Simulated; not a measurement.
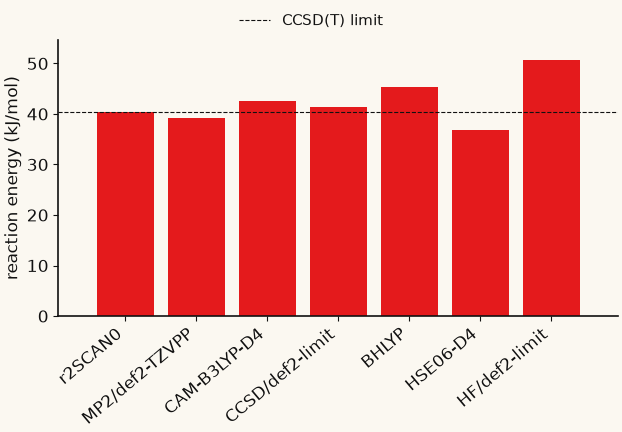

Electronic reaction energy of Si₂H₃OBr ([SiH3]O[Si]Br) [singlet] + SbNH₄ ([NH2][SbH2]) → SiSbNH₆ ([SiH3][NH][SbH2]) + SiHOBr (O[Si]Br) [singlet] (SMILES in brackets) at several levels (functionals in def2-TZVPP unless a basis is named), isolated molecules at PBE0-D4 triple-zeta geometries, minima by their frequencies, no zero-point or thermal terms. The line is frozen-core CCSD(T) at the basis limit (MP2 extrapolated from triple and quadruple zeta, plus CCSD(T) less MP2 in a smaller set). No dispersion term is added to r2SCAN0 and BHLYP. The distance of MP2/def2-TZVPP to the limit includes basis error. Core potentials past Kr.

> Which level comes closest to the line (CCSD(T) limit), and which misses most?

Closest r2SCAN0 (40.5 kJ/mol), against 40.4 kJ/mol; farthest HF/def2-limit (50.6 kJ/mol).

> Give the values.

```tsv
level	kJ/mol	less CCSD(T) limit
r2SCAN0	40.5	0.1
MP2/def2-TZVPP	39.2	−1.2
CAM-B3LYP-D4	42.7	2.3
CCSD/def2-limit	41.4	1.1
BHLYP	45.4	5.0
HSE06-D4	36.8	−3.6
HF/def2-limit	50.6	10.3
CCSD(T) limit	40.4	0.0
```

Known limits of this run: no scalar relativity up to krypton; outer-core shells are correlated without core-valence functions, which makes the correlated values less sure; spin-orbit coupling is left out, and with Sb it can shift these values; one conformer of each flexible molecule.
